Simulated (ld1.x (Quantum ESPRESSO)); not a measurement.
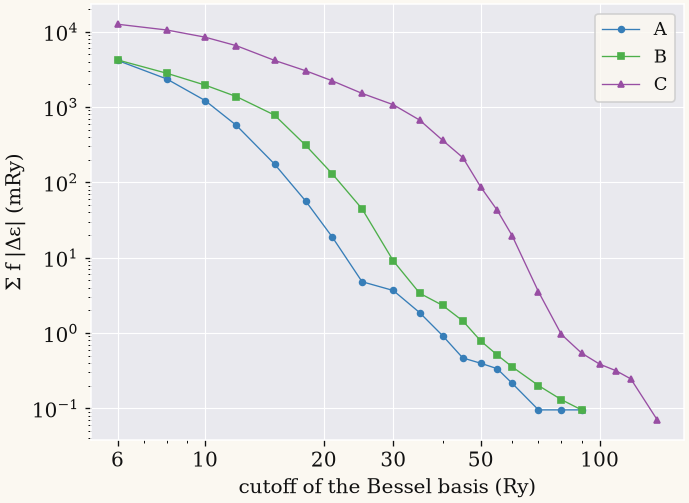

The occupation-weighted error of the valence levels in a spherical-Bessel basis for 3 variants of one potential.

Base settings:

* Element: V (Z = 23)
* Generator: ld1.x (Quantum ESPRESSO) 7.5
* Type: PAW
* Functional: Wu–Cohen
* Relativity: scalar-relativistic
* Frozen core: [Ne] 3s2
* Valence charge: 11
* Reference configuration: 3p6 3d3.5 4s1.5 4p0
* Partial waves: 4s (bound): rcut 2.75, rcutus 3.10 bohr; 4s channel at 1.5 Ry: rcut 2.75, rcutus 3.10 bohr; 3p (bound): rcut 1.75, rcutus 1.85 bohr; 4p (bound, empty): rcut 1.75, rcutus 1.85 bohr; 3d (bound): rcut 1.70, rcutus 1.80 bohr; 3d channel at 0.1 Ry: rcut 1.70, rcutus 1.80 bohr
* Local potential: all-electron potential smoothed inside 2.95 bohr (lloc = -1)
* Core correction: Bessel-smoothed model core, default radius (core density twice the valence density)
* Augmentation charge: PSQ, inside the norm-conserving radii

**Match the curves to these variants:**
1. base
2. type TM; waves now 4s (bound): rc 3.10 bohr; 3p (bound): rc 1.85 bohr; 3d (bound): rc 1.80 bohr; local potential the d channel
3. waves 3d (bound): rcut 1.70, rcutus 2.28 bohr; 3d channel at 0.1 Ry: rcut 1.70, rcutus 2.28 bohr

A = 3, B = 1, C = 2.

Of the 3 potentials behind this page, the base run counted, 1 is unsound (ghost states, missed reference levels or an overlap that isn't positive definite).

Run times: 3 timed runs behind this needed 0.82 to 2.1 s of wall time each, on one thread (processor not recorded).
